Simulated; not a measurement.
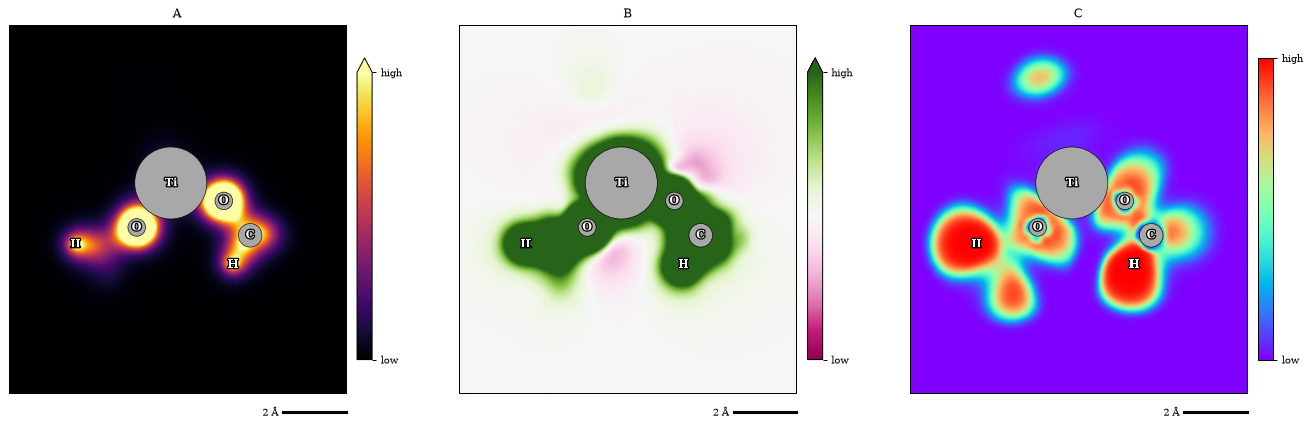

C$_{4}$H$_{12}$O$_{4}$Ti (SMILES C[O][Ti]([O]C)([O]C)[O]C): 3 fields on the plane of atoms O2, Ti3 and O8, with unlabelled colour scales. Grey discs cover the atomic cores.

Geometry: PBE0-D4/def2-TZVP.

These are results of an electronic-structure code, RKS PBE0-D4/def2-TZVPP, not measurements.

> Match the panels to the quantities (electron density, electron localisation function and electrostatic potential).

Panel A: electron density. Panel B: electrostatic potential (strongly positive close to the atoms, with negative regions outside electron-rich atoms). Panel C: electron localisation function. From the grid: C–O (1.39 Å): the density is about 2.1 e/Å³ at the midpoint, with its minimum of 1.8 e/Å³ about 0.5 Å from C; the ELF peaks at about 0.90 between the atoms: a shared but strongly polarised pair. Ti–O (1.79 Å): ρ is about 1 e/Å³ halfway; the ELF peaks at about 0.80 in the valence shell of O, 0.5 Å from its nucleus, and drops to about 0.25 between the two atoms.

Run time: the PBE0-D4/def2-TZVPP single point behind this (21 atoms in its input) took 2.5 s (wall time) on one NVIDIA H100 GPU, with 4 threads of AMD EPYC 7R13. The host and GPU were shared with other jobs. The program was a development build.
